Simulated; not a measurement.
# blue phosphorene on TaC(111): work function and capacitance, part 2 of 5

Aim: how a film of blue phosphorene changes the work function of TaC(111), and how thick it looks to a field.

Plane-wave DFT, PBE-D3(BJ), built-in PAW (set soft_1); PAW set soft_1 (the session's first sound run).

So far, work function, upper face (eV): step 2 (the bare metal) 4.68.

## Step 3: Film on the metal, relaxed, 9 atoms, units 1

System of this step: 1 unit of blue phosphorene on TaC(111). The cell holds 9 atoms: 4 Ta, 3 C and 2 P. Its edges and angles: a = 3.280 Å, b = 3.280 Å, c = 29.826 Å, α = 90.0°, β = 90.0°, γ = 120.0°. Regions: metal, 7 atoms (4 Ta and 3 C); film, 2 atoms (2 P). Vacuum lies along c.

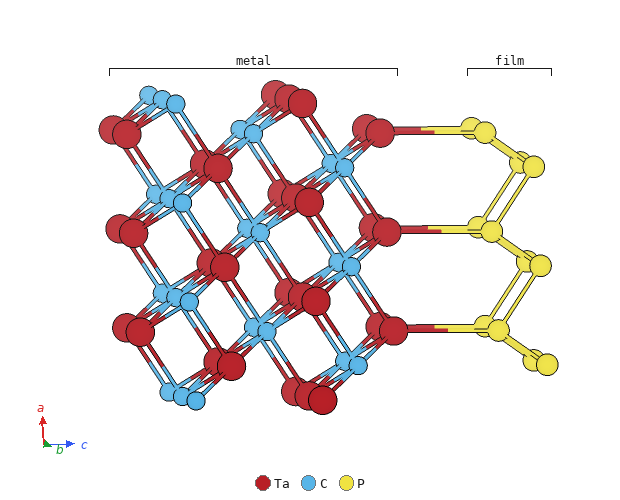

The cell of this step (tantalum red, carbon blue, phosphorus yellow). 3×2×1 cells are drawn. Some periodic images of atoms are drawn too.

The structure is relaxed first, because levels and dipoles at a surface follow the positions of the outer atoms.

Input file input.yaml:

```yaml
crystal:
  lattice:
    - [3.28, 0.0, 0.0]
    - [-1.64, 2.8405633244, 0.0]
    - [0.0, 0.0, 29.8260426893]
  atoms:
    - { symbol: Ta, position: [0.66666667, 0.33333333, 0.301749719] }
    - { symbol: C, position: [0.0, 0.0, 0.3435814093] }
    - { symbol: Ta, position: [0.33333333, 0.66666667, 0.3854130996] }
    - { symbol: C, position: [0.66666667, 0.33333333, 0.42724479] }
    - { symbol: Ta, position: [0.0, 0.0, 0.4690764803] }
    - { symbol: C, position: [0.33333333, 0.66666667, 0.5109081706] }
    - { symbol: Ta, position: [0.66666667, 0.33333333, 0.552739861] }
    - { symbol: P, position: [0.66666667, 0.33333333, 0.6566758753] }
    - { symbol: P, position: [0.33333333, 0.66666667, 0.698250281] }
kpoints:
  mp_grid: { grid: [12, 12, 1] }
hamiltonian:
  xc: pbe
  dispersion: d3bj
  pseudopotentials: { kind: paw, paw: { folder: soft_1 } }
scf:
  occupations: { method: fermi_dirac, width: 0.1 }
  convergence: { dr2_threshold: 1.0e-09 }
efield:
  axis: 3
  dipole_correction: true
  ramp_position: 0.97
  ramp_width: 0.06
relax:
  f_tol: 0.01
  max_steps: 90
  constraints: [{ sites: [0, 1, 2] }]
output:
  write_potential: true
  write_density: true
  volumetric_format: npy
```

On the command line:

```console
> dft run input.yaml --threads 4 --pin off --max-ram 8192MiB --backend cpu --events-out ev --progress --plain --runs-dir out
```

Numbers of over 12 decimals in the logs are rounded to 6 here.

What it wrote:

```text
[...]
Crystal: 9 atoms, lattice volume = 277.891 Å³
Basis set: ecut = 420 eV, 5523 PW (Γ), exchange–correlation on 48×48×400 points (8 copies of the dense FFT grid, shifted against one another)
Bands: 46, of which v1, the nominal top of the filled ones, is band 37 counted from 1 (36 counted from 0)
Symmetry: 6 space group operations
[...]
k-points: 19 of 144 (time reversal used)
[...]
SCF iter   1: F=—  HF=-42009.495938 eV  |F-HF|=—  |Δ(HF+E_count)|=         —  Δρ=7.73e-2  dr2=5.76e1  ethr=3.10e-3  p=0.000 e·Å  D=4.83e-8 V/Å  ΔV_dip=-0.00 eV  dr2_dipole=1.80e-1  V_vac-E_F(+/−)=6.34/6.34 eV  ⟨swp⟩=9.0  Hψ=4622  notcnv=0
[...]
SCF iter  15: F=-42001.746212 eV  HF=-42001.746212 eV  |F-HF|=6.18e-10  |Δ(HF+E_count)|=   3.86e-9  Δρ=2.87e-7  dr2=5.20e-10  ethr=1.35e-12  p=0.022 e·Å  D=1.45e-2 V/Å  ΔV_dip=-0.43 eV  dr2_dipole=1.65e-11  V_vac-E_F(+/−)=4.30/4.74 eV  ⟨swp⟩=10.5  Hψ=5972  notcnv=0
SCF 1 converged in 15 iterations: F = -42001.746212 eV  dr2 = 5.20e-10
[...]
relax step   1: F+E_penalty+E_count = -42001.74621180 eV  Δ(F+E_penalty+E_count) = +0.000e0 eV  max|allowed force component| = 1.176e0 eV/Å  Δτ_max = 0.0000 Å  (15 SCF iters, accepted)
[...]
SCF iter  12: F=-42002.245123 eV  HF=-42002.245123 eV  |F-HF|=1.09e-10  |Δ(HF+E_count)|=   1.19e-9  Δρ=2.17e-7  dr2=5.92e-10  ethr=1.35e-12  p=0.018 e·Å  D=1.20e-2 V/Å  ΔV_dip=-0.36 eV  dr2_dipole=2.90e-11  V_vac-E_F(+/−)=4.37/4.73 eV  ⟨swp⟩=9.2  Hψ=5285  notcnv=0
SCF 2 converged in 12 iterations: F = -42002.245123 eV  dr2 = 5.92e-10
relax step   2: F+E_penalty+E_count = -42002.24512323 eV  Δ(F+E_penalty+E_count) = -4.989e-1 eV  max|allowed force component| = 9.893e-1 eV/Å  Δτ_max = 0.1948 Å  (12 SCF iters, accepted)
[...]
SCF iter  11: F=-42002.511991 eV  HF=-42002.511991 eV  |F-HF|=4.15e-10  |Δ(HF+E_count)|=   4.87e-9  Δρ=3.24e-7  dr2=3.49e-10  ethr=1.35e-12  p=0.006 e·Å  D=4.13e-3 V/Å  ΔV_dip=-0.12 eV  dr2_dipole=4.50e-11  V_vac-E_F(+/−)=4.60/4.72 eV  ⟨swp⟩=7.7  Hψ=6283  notcnv=0
SCF 3 converged in 11 iterations: F = -42002.511991 eV  dr2 = 3.49e-10
relax step   3: F+E_penalty+E_count = -42002.51199135 eV  Δ(F+E_penalty+E_count) = -2.669e-1 eV  max|allowed force component| = 5.903e-1 eV/Å  Δτ_max = 0.1949 Å  (11 SCF iters, accepted)
[...]
relax step   4: F+E_penalty+E_count = -42002.62919230 eV  Δ(F+E_penalty+E_count) = -1.172e-1 eV  max|allowed force component| = 2.611e-1 eV/Å  Δτ_max = 0.1976 Å  (11 SCF iters, accepted)
[...]
relax step   5: F+E_penalty+E_count = -42002.65394475 eV  Δ(F+E_penalty+E_count) = -2.475e-2 eV  max|allowed force component| = 1.317e-1 eV/Å  Δτ_max = 0.1166 Å  (11 SCF iters, accepted)
[...]
relax step   6: F+E_penalty+E_count = -42002.65467088 eV  Δ(F+E_penalty+E_count) = -7.261e-4 eV  max|allowed force component| = 1.000e-2 eV/Å  Δτ_max = 0.0067 Å  (8 SCF iters, accepted)
[...]
relax step   7: F+E_penalty+E_count = -42002.65466957 eV  Δ(F+E_penalty+E_count) = +1.316e-6 eV  max|allowed force component| = 1.063e-2 eV/Å  Δτ_max = 0.0023 Å  (7 SCF iters, rejected (line search))
SCF iter   1: F=—  HF=-42002.654938 eV  |F-HF|=—  |Δ(HF+E_count)|=         —  Δρ=5.98e-5  dr2=2.88e-5  ethr=3.64e-7  p=0.002 e·Å  D=1.62e-3 V/Å  ΔV_dip=-0.05 eV  dr2_dipole=8.11e-6  V_vac-E_F(+/−)=4.69/4.74 eV  ⟨swp⟩=2.5  Hψ=1619  notcnv=0
[...]
SCF iter   6: F=-42002.654679 eV  HF=-42002.654679 eV  |F-HF|=1.37e-9  |Δ(HF+E_count)|=   3.50e-9  Δρ=3.84e-7  dr2=4.16e-10  ethr=1.35e-12  p=0.003 e·Å  D=1.68e-3 V/Å  ΔV_dip=-0.05 eV  dr2_dipole=2.10e-11  V_vac-E_F(+/−)=4.69/4.74 eV  ⟨swp⟩=10.4  Hψ=6347  notcnv=0
SCF 8 converged in 6 iterations: F = -42002.654679 eV  dr2 = 4.16e-10
relax step   8: F+E_penalty+E_count = -42002.65467879 eV  Δ(F+E_penalty+E_count) = -7.904e-6 eV  max|allowed force component| = 1.337e-4 eV/Å  Δτ_max = 0.0007 Å  (6 SCF iters, accepted)
NSCF: frozen V_eff on 19 k-points
[...]
WARN: The input density's exchange-correlation potential varies sharply where the density is thin. Do not read a vacuum level from v_tot or v_xc, or from such a field of the output density. On a cell that repeats whose density bears no net charge and no dipole along the vacuum's axis use v_es (v_loc + v_h of the components); under efield.dipole_correction with no amplitude use v_es + v_field, which holds any external [...]
SCF converged after 6 iterations
Free energy (F): -42002.654679 eV
[...]
Internal energy: -42002.562742 eV  (E = F + TS)
E sigma→0 (E₀):  -42002.608710 eV
Entropy (-TS):   -0.091937 eV (-10.215 meV/atom)
Fermi energy:    4.446020 eV
Dipole field:    D = 0.001684 V/Å  (p = 0.002586 e·Å, saw-weighted, corrected)
Work function:   Φ+ = 4.6906 eV   Φ− = 4.7409 eV
[...]
--- Forces (eV/Å), atoms counted from 1 ---
  atom   1  Ta     0.00000000    -0.00000000     1.75895003
  atom   2  C     -0.00000000     0.00000000    -1.13494041
  atom   3  Ta    -0.00000000     0.00000000    -0.62397268
  atom   4  C      0.00000000    -0.00000000    -0.00005674
  atom   5  Ta     0.00000000    -0.00000000     0.00010730
  atom   6  C      0.00000000    -0.00000000     0.00005214
  atom   7  Ta     0.00000000     0.00000000    -0.00000910
  atom   8  P      0.00000000     0.00000000    -0.00000466
  atom   9  P      0.00000000    -0.00000000    -0.00013369
  max |Σ_I F_I| component: 7.80e-6 eV/Å
--- Band table (eV; the first three rows and the last of 19) ---
  k-point 0: bands = [... 33 lower, 3.4715, 3.4715, 3.6468, 4.0926, 4.6162, 4.6162, 5.4960, 5.4960, ... 5 higher]
  k-point 1: bands = [... 33 lower, 3.2611, 3.5914, 3.6874, 4.2251, 4.4785, 4.6734, 5.0012, 5.6240, ... 5 higher]
  k-point 2: bands = [... 33 lower, 2.6413, 3.5079, 3.9236, 4.2080, 4.3046, 4.9463, 4.9953, 5.7271, ... 5 higher]
  k-point 18: bands = [... 33 lower, 2.9459, 3.7450, 4.0532, 4.1691, 4.9624, 5.2577, 5.7542, 6.1893, ... 5 higher]
--- Relaxed structure (8 steps of the walk, 7 accepted, 0 SCFs on fresh bases) ---
  F+E_penalty+E_count = -42002.65467879 eV   max|allowed force component| = 1.337e-4 eV/Å
  atoms:
    - { symbol: Ta, position: [0.666667, 0.333333, 0.301749719] }
    - { symbol: C, position: [-3.540834784316654e-17, 1.233581142493413e-17, 0.3435814093] }
    - { symbol: Ta, position: [0.333333, 0.666667, 0.3854130996] }
    - { symbol: C, position: [0.666667, 0.333333, 0.428036] }
    - { symbol: Ta, position: [-3.311449200183655e-17, 1.2335811424933796e-17, 0.471044] }
    - { symbol: C, position: [0.333333, 0.666667, 0.513397] }
    - { symbol: Ta, position: [0.666667, 0.333333, 0.550819] }
    - { symbol: P, position: [0.666667, 0.333333, 0.634186] }
    - { symbol: P, position: [0.333333, 0.666667, 0.675800] }
```

Elapsed: 53 s, on 4 threads of Arm Neoverse V1, shared host; peak memory 0.69 GiB; 3.5 min of CPU time.

The steps of the relaxation:

| step | energy less that of the first step (eV) | largest force component (eV/Å) |
| --- | --- | --- |
| 1 | 0.0000 | 1.1756 |
| 2 | -0.4989 | 0.9893 |
| 3 | -0.7658 | 0.5903 |
| 4 | -0.8830 | 0.2611 |
| 5 | -0.9077 | 0.1317 |
| 6 | -0.9085 | 0.0100 |
| 7 | -0.9085 | 0.0106 |
| 8 | -0.9085 | 0.0001 |

Relaxation step 7 was tried and not accepted.

Forces are held to the 6 operations that the run works with; a distortion that breaks them can't arise in this run.

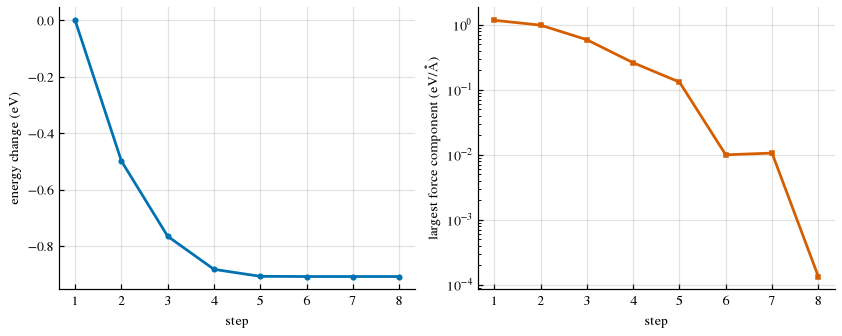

Energy and largest force along the relaxation.

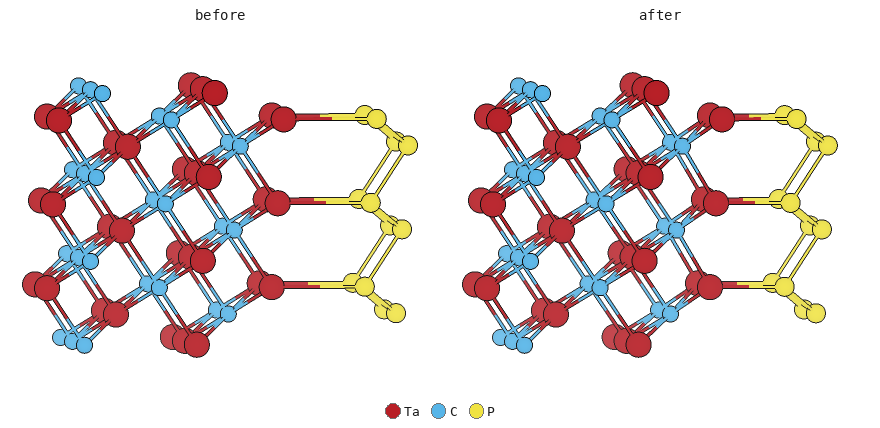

Before and after, at one scale.

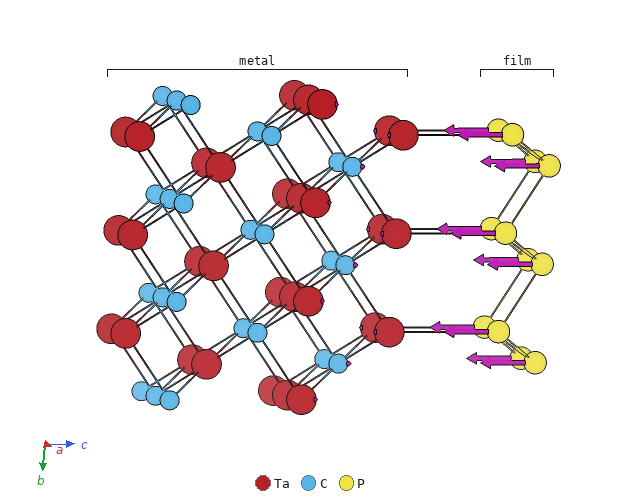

Displacements in the relaxation, exaggerated; the longest in the cell stands for 0.67 Å. 2×3×1 cells are drawn. Some periodic images of atoms are drawn too.

The atoms that moved most (Å):

| atom | dx | dy | dz | length |
| --- | --- | --- | --- | --- |
| P8 | 0.000 | 0.000 | -0.671 | 0.671 |
| P9 | 0.000 | 0.000 | -0.670 | 0.670 |
| C6 | 0.000 | 0.000 | 0.074 | 0.074 |
| Ta5 | 0.000 | 0.000 | 0.059 | 0.059 |
| Ta7 | 0.000 | 0.000 | -0.057 | 0.057 |
| C4 | 0.000 | 0.000 | 0.024 | 0.024 |

This step gave:

```
energy at zero smearing        : -42002.6087 eV
work function, upper face      : 4.691 eV
work function, lower face      : 4.741 eV
dipole along the normal        : 0.002586 e·Å
step between the vacuum levels : -0.05023 eV
```

Running mean over 2.495 and then 4.44 Å of the planar mean; the ramp of the sawtooth is left out. Table of electron's electrostatic potential energy less the Fermi level by z:

| z (Å) | electron's electrostatic potential energy less the Fermi level (eV) |
| --- | --- |
| 5.0 | 4.45 |
| 7.5 | -1.46 |
| 10.0 | -9.44 |
| 12.5 | -11.0 |
| 15.0 | -10.6 |
| 17.5 | -8.16 |
| 20.0 | -4.50 |
| 22.5 | 2.24 |
| 25.0 | 4.68 |

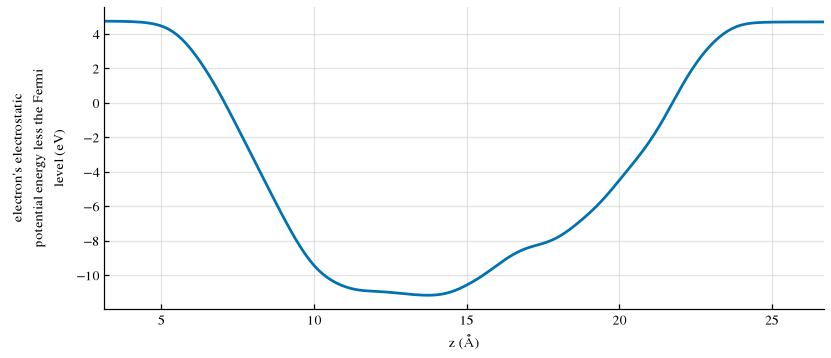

Electron's electrostatic potential energy less the Fermi level, plotted against z.

The relaxation took 8 steps and lowered the energy by 0.91 eV; the largest force on the free atoms ends at 1.3e-4 eV/Å.

The work function is now 4.69 eV, +0.01 eV from the bare metal.

## Step 4: Single point, 9 atoms, units 1, field 0.1 V/Å

A sawtooth potential applies the field, turning back in the middle of the vacuum. With the dipole correction the typed value is the field outside the slab. The induced dipole is small, so the SCF threshold is tight.

Input file input.yaml:

```yaml
crystal:
  lattice:
    - [3.28, 0.0, 0.0]
    - [-1.64, 2.8405633244, 0.0]
    - [0.0, 0.0, 29.8260426893]
  atoms:
    - { symbol: Ta, position: [0.6666666667, 0.3333333333, 0.301749719] }
    - { symbol: C, position: [0.0, 0.0, 0.3435814093] }
    - { symbol: Ta, position: [0.3333333333, 0.6666666667, 0.3854130996] }
    - { symbol: C, position: [0.6666666667, 0.3333333333, 0.4280360588] }
    - { symbol: Ta, position: [0.0, 0.0, 0.4710442068] }
    - { symbol: C, position: [0.3333333333, 0.6666666667, 0.5133974184] }
    - { symbol: Ta, position: [0.6666666667, 0.3333333333, 0.5508187689] }
    - { symbol: P, position: [0.6666666667, 0.3333333333, 0.6341856581] }
    - { symbol: P, position: [0.3333333333, 0.6666666667, 0.6757999375] }
kpoints:
  mp_grid: { grid: [12, 12, 1] }
hamiltonian:
  xc: pbe
  dispersion: d3bj
  pseudopotentials: { kind: paw, paw: { folder: soft_1 } }
scf:
  occupations: { method: fermi_dirac, width: 0.1 }
  convergence: { dr2_threshold: 1.0e-10 }
efield:
  axis: 3
  dipole_correction: true
  ramp_position: 0.9363
  ramp_width: 0.0838
  amplitude: 0.1
output:
  write_potential: true
  write_density: true
  volumetric_format: npy
```

What it wrote:

```text
[...]
Crystal: 9 atoms, lattice volume = 277.891 Å³
Basis set: ecut = 420 eV, 5523 PW (Γ)
Bands: 46, of which v1, the nominal top of the filled ones, is band 37 counted from 1 (36 counted from 0)
Symmetry: 6 space group operations
[...]
k-points: 19 of 144 (time reversal used)
[...]
SCF iter   1: F=—  HF=-42010.208744 eV  |F-HF|=—  |Δ(HF+E_count)|=         —  Δρ=7.68e-2  dr2=5.71e1  ethr=3.10e-3  p=0.072 e·Å  D=4.70e-2 V/Å  ΔV_dip=-1.40 eV  dr2_dipole=1.13e0  V_vac-E_F(+/−)=7.10/5.83 eV  ⟨swp⟩=9.5  Hψ=4736  notcnv=0
[...]
SCF iter  17: F=-42002.658680 eV  HF=-42002.658680 eV  |F-HF|=9.46e-11  |Δ(HF+E_count)|=  2.18e-11  Δρ=3.32e-8  dr2=2.34e-12  ethr=1.00e-12  p=0.076 e·Å  D=4.96e-2 V/Å  ΔV_dip=-1.48 eV  dr2_dipole=4.46e-13  V_vac-E_F(+/−)=5.30/4.11 eV  ⟨swp⟩=1.3  Hψ=1897  notcnv=0
SCF 1 converged in 17 iterations: F = -42002.658680 eV  dr2 = 2.34e-12
[...]
SCF converged after 17 iterations
Free energy (F): -42002.658680 eV
[...]
Internal energy: -42002.566854 eV  (E = F + TS)
E sigma→0 (E₀):  -42002.612767 eV
Entropy (-TS):   -0.091826 eV (-10.203 meV/atom)
Fermi energy:    4.433834 eV
Dipole field:    D = 0.049636 V/Å  (p = 0.076227 e·Å, saw-weighted, corrected)
Work function:   not extracted (applied field tilts the vacuum); planar V_es + V_field profile in the machine report
[...]
--- Band table (eV; the first three rows and the last of 19) ---
  k-point 0: bands = [... 33 lower, 3.4610, 3.4610, 3.6245, 4.0735, 4.6058, 4.6058, 5.4856, 5.4856, ... 5 higher]
  k-point 1: bands = [... 33 lower, 3.2501, 3.5706, 3.6769, 4.2077, 4.4678, 4.6630, 4.9891, 5.6137, ... 5 higher]
  k-point 2: bands = [... 33 lower, 2.6305, 3.4894, 3.9141, 4.1977, 4.2934, 4.9359, 4.9760, 5.7246, ... 5 higher]
  k-point 18: bands = [... 33 lower, 2.9409, 3.7328, 4.0484, 4.1565, 4.9592, 5.2477, 5.7430, 6.1780, ... 5 higher]
```

Run time: 14 s. Hardware: 4 threads; peak memory 0.69 GiB; 53 s of CPU time.

Reading the cycles: dr2 is the Hartree energy of the density residual (eV), the measure of convergence; HF is the Harris–Foulkes estimate of the energy, which meets the free energy F at convergence.

This step gave:

```
energy at zero smearing : -42002.6128 eV
dipole along the normal : 0.07623 e·Å
```

The dipole is 0.0762 e·Å.

## Step 5: Single point, 9 atoms, units 1, field -0.1 V/Å

Changes to input.yaml since step 4:

```diff
@@ -29,3 +29,3 @@
   ramp_width: 0.0838
-  amplitude: 0.1
+  amplitude: -0.1
 output:
```

What it wrote:

```text
[...]
Crystal: 9 atoms, lattice volume = 277.891 Å³
Basis set: ecut = 420 eV, 5523 PW (Γ)
Bands: 46, of which v1, the nominal top of the filled ones, is band 37 counted from 1 (36 counted from 0)
Symmetry: 6 space group operations
[...]
k-points: 19 of 144 (time reversal used)
[...]
SCF iter   1: F=—  HF=-42010.240580 eV  |F-HF|=—  |Δ(HF+E_count)|=         —  Δρ=7.68e-2  dr2=5.78e1  ethr=3.10e-3  p=-0.072 e·Å  D=-4.70e-2 V/Å  ΔV_dip=1.40 eV  dr2_dipole=1.21e0  V_vac-E_F(+/−)=5.85/7.12 eV  ⟨swp⟩=9.4  Hψ=4735  notcnv=0
[...]
SCF iter  16: F=-42002.658162 eV  HF=-42002.658162 eV  |F-HF|=5.82e-11  |Δ(HF+E_count)|=  1.46e-11  Δρ=7.26e-8  dr2=5.28e-11  ethr=1.00e-12  p=-0.071 e·Å  D=-4.62e-2 V/Å  ΔV_dip=1.38 eV  dr2_dipole=2.32e-12  V_vac-E_F(+/−)=4.02/5.32 eV  ⟨swp⟩=8.7  Hψ=2998  notcnv=0
SCF 1 converged in 16 iterations: F = -42002.658162 eV  dr2 = 5.28e-11
[...]
SCF converged after 16 iterations
Free energy (F): -42002.658162 eV
[...]
Internal energy: -42002.566077 eV  (E = F + TS)
E sigma→0 (E₀):  -42002.612120 eV
Entropy (-TS):   -0.092084 eV (-10.232 meV/atom)
Fermi energy:    4.455089 eV
Dipole field:    D = -0.046238 V/Å  (p = -0.071008 e·Å, saw-weighted, corrected)
Work function:   not extracted (applied field tilts the vacuum); planar V_es + V_field profile in the machine report
[...]
--- Band table (eV; the first three rows and the last of 19) ---
  k-point 0: bands = [... 33 lower, 3.4789, 3.4789, 3.6654, 4.1090, 4.6234, 4.6234, 5.5034, 5.5034, ... 5 higher]
  k-point 1: bands = [... 33 lower, 3.2689, 3.6087, 3.6947, 4.2395, 4.4862, 4.6807, 5.0101, 5.6311, ... 5 higher]
  k-point 2: bands = [... 33 lower, 2.6489, 3.5230, 3.9300, 4.2151, 4.3126, 4.9535, 5.0114, 5.7266, ... 5 higher]
  k-point 18: bands = [... 33 lower, 2.9478, 3.7540, 4.0550, 4.1785, 4.9625, 5.2647, 5.7624, 6.1974, ... 5 higher]
```

Wall time 13 s (4 threads); peak memory 0.69 GiB; 50 s of CPU time.

Numbers from this step:

| Item | Value |
| --- | --- |
| energy at zero smearing | -42002.6121 eV |
| dipole along the normal | -0.07101 e·Å |

The dipole is -0.0710 e·Å.

(Continued in part 3 of 5.)

[Logs are printed without paths, hosts, clocks, repeated set-up lines and the standing remarks that a program may print on its own settings, such as how far it seeks lower states.]

[Hosts, paths, dates, database ids (printed as entryN), source tags and the programs' standing remarks are cut or masked in the printed files.]

[Maps of the electrostatic potential energy from the program leave out the sawtooth potential of an applied field or a dipole correction, so their vacuum need not be flat; planar profiles and work functions include it.]
